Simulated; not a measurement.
# Electron bands of 1T-CdF₂ monolayer in an electric field

1T-CdF₂ monolayer, with a = 3.533 Å in the plane. A PBE calculation by the program (a plane-wave cutoff of 420 eV and 18 × 18 × 1 k-points). The field stands at right angles to the layer. Each panel has its zero at its own valence-band top.

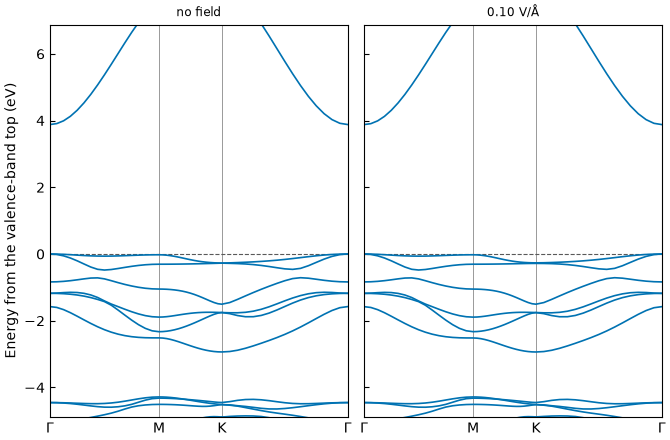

| field | gap on the path (eV) | smallest vertical gap (eV) | valence top | conduction bottom |
| --- | --- | --- | --- | --- |
| no field | 3.88 | 3.88 | Γ | Γ |
| 0.10 V/Å | 3.88 | 3.88 | Γ | Γ |

The gap on this path changes by less than 0.01 eV. Gaps from PBE tend to fall short of measured ones, often by a third or more. The run leaves out spin–orbit coupling, which splits some of these bands by up to a few tenths of an eV.

Measured cost of the runs behind these results (PBE-D3(BJ), CdF2, 3 atoms, k-mesh 18×18×1, cutoff 420 eV), all on 2 threads of Intel Xeon Platinum 8375C at 2.90GHz (Ice Lake), shared host:

| run | wall time |
| --- | --- |
| SCF, bands and DOS | 13 s |
| SCF and bands | 13 s |
